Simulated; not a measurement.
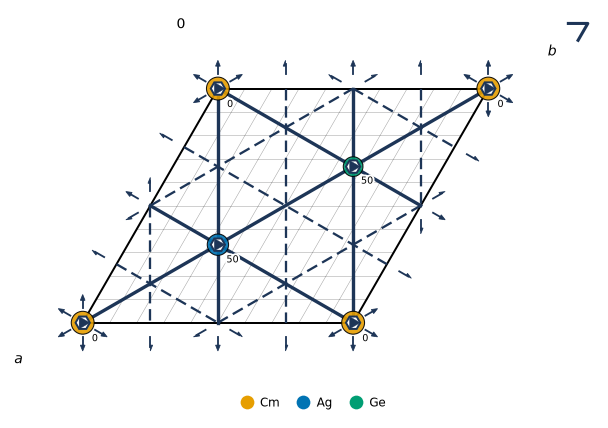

Plan of a unit cell projected along c (a down the page, b across); the numbers are heights in hundredths of c, and atoms on the cell's edges are repeated. The grid marks tenths of a and b. The symmetry elements are drawn over the atoms. Graphical symbols as in the International Tables (origin upper left, heights as fractions; handed screw axes are marked by their printed symbols). Source: the geometry relaxed at fixed volume with DFT PBEsol, scalar-relativistic, plane waves, PAW; the starting structure was generated, so it need not be a known form of this composition. The drawing is computed from the coordinates (standard cell, symmetry found to 0.002 Å).

a = 4.533 Å, b = 4.533 Å, c = 3.490 Å, α = 90.00°, β = 90.00°, γ = 120.00°.

> What does the cell contain?

1 Cm, 1 Ag, 1 Ge: CmAgGe, Z = 1.

> Which space group?

P-6m2, No. 187, primitive hexagonal.

> Give the independent sites, coordinates to two places.

```json
{"atom": "Cm", "site": "1a", "symmetry": "-6m2", "x": "0.00", "y": "0.00", "z": "0.00"}
{"atom": "Ag", "site": "1f", "symmetry": "-6m2", "x": "0.67", "y": "0.33", "z": "0.50"}
{"atom": "Ge", "site": "1d", "symmetry": "-6m2", "x": "0.33", "y": "0.67", "z": "0.50"}
```

Run time: the PBEsol fixed-volume relaxation behind this (3 atoms in its input) took 40 s of wall time on 4 threads of Intel Xeon Platinum 8488C (Sapphire Rapids). Launch command: `dft run input.yaml --threads 4 --pin off --max-ram 4096MiB --backend cpu --events-out ev --progress --plain --runs-dir out`. The host was shared with other jobs. The program was a development build.
